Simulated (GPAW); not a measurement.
Consider wurtzite (ZnO)1-x(CdO)x, x = 0.125.

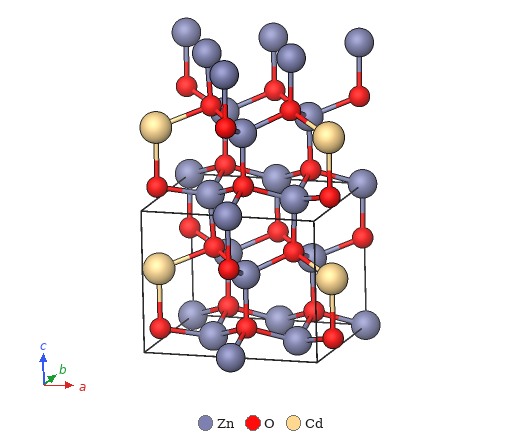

The structure (zinc blue, oxygen red, cadmium orange). 1×1×2 cells are drawn. Some periodic images of atoms are drawn too.

```xyz
16
Lattice="6.6025 0.0000 0.0000 0.0000 5.7179 0.0000 0.0000 0.0000 5.2886" Properties=species:S:1:pos:R:3 pbc="T T T"
Zn    6.5994    5.6621    0.0087
O     6.6010    1.8981    0.4365
Cd    0.0024    1.8999    2.6636
O     6.6013    5.5334    3.3116
Zn    1.6904    2.8738    0.0115
O     1.6651    4.7670    0.6496
Zn    1.6934    4.7663    2.6449
O     1.7888    2.9272    3.3248
Zn    3.2970    0.0002    5.2849
O     3.3023    1.8827    0.6487
Zn    3.3054    1.8937    2.6379
O     3.2975    0.0299    3.2933
Zn    4.9106    2.8788    0.0110
O     4.9315    4.7706    0.6504
Zn    4.9041    4.7716    2.6450
O     4.8194    2.9309    3.3236
```

Absorber: atom 2, with 3 Zn at 2.00 Å and 1 Cd at 2.23 Å (distorted tetrahedral). Method: GPAW, PBE, excited-electron core hole (neutral cell), 16-atom cell with 5.3 Å between holes, 4×4×4 k points, dipole transitions, Gaussian full width 0.9 eV up to 4 eV, rising linearly to 3.5 eV at 25 eV.

Q: Predict the near-edge structure at the O K edge.

Main maxima up to 24 eV above the zero (height): 4.6 eV (1.92), 6.8 eV (2.90) and 12.4 eV (1.09). A K edge sees empty p states on the absorber. The total-energy difference is 538.64 eV. One term is added: -8.91 eV, since the hole is spin-paired here and a spin-polarised one costs that much less in the free atom (computed apart). The photon energy is then 529.73 eV. The functional leaves an error of a few eV in such absolute values.

The O K spectrum (energy from the bottom of the conduction band, which holds the excited electron; intensity scaled to a mean of 1 over the first 20 eV):

```csv
E (eV),isotropic,ε ∥ x,ε ∥ y,ε ∥ z
-2.0,0.00,0.00,0.00,0.00
-0.5,0.00,0.00,0.00,0.00
1.0,0.08,0.08,0.08,0.08
2.5,0.61,0.51,0.41,0.90
4.0,1.62,1.65,1.73,1.47
5.5,1.97,1.91,2.32,1.69
7.0,2.86,3.76,3.17,1.67
8.5,0.91,0.96,0.85,0.94
10.0,0.87,0.64,0.64,1.32
11.5,0.96,1.07,1.13,0.69
13.0,1.01,1.25,1.36,0.41
14.5,0.55,0.61,0.58,0.46
16.0,0.46,0.37,0.35,0.65
17.5,0.49,0.38,0.36,0.71
19.0,0.66,0.55,0.57,0.85
20.5,0.89,0.81,0.82,1.06
22.0,1.12,1.17,1.11,1.07
23.5,1.34,1.48,1.53,1.00
25.0,1.36,1.48,1.56,1.03
26.5,1.14,1.15,1.13,1.15
28.0,0.94,0.87,0.82,1.14
29.5,0.84,0.78,0.73,1.00
```

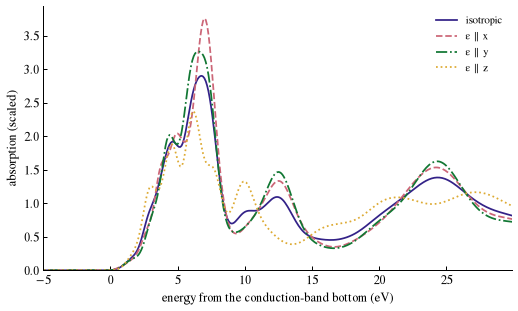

The O K edge.

The holes are only 5.3 Å apart, so the shape is probably not converged with cell size; no larger cell was run here. The mesh is coarse (0.30 Å⁻¹ between points), so small maxima may be mesh ripples. Lifetime broadening is put in by hand, and intensities beyond about 20 eV depend on it and on the partial waves.

Measured cost of the runs behind these results (GPAW, PBE, Zn7CdO8, 16 atoms, cutoff 500 eV), all on 4 MPI ranks of Arm Neoverse V2, shared host:

| run | k-mesh | spectrum's k-mesh | empty bands | core hole | wall time |
| --- | --- | --- | --- | --- | --- |
| SCF | 3×4×4 | – | – | – | 66 s |
| core-level spectrum | 3×3×3 | 4×4×4 | 104 | XCH | 3.5 min |

[Banner, clock and machine lines of the logs are left out without a mark of their own.]

[Logs are printed without paths, hosts, clocks, repeated set-up lines and the standing remarks that a program may print on its own settings, such as how far it seeks lower states.]

[Hosts, paths, dates, database ids (printed as entryN), source tags and the programs' standing remarks are cut or masked in the printed files.]

[Lists of maxima count a maximum above −3 eV only where it reaches 4 % of the highest in the window and stands out from its surroundings by 2 % of it (1.5 % where it reaches 55 %); shoulders and weaker maxima are passed over, and of the rest the first, up to two pre-edge ones and the few strongest are named.]
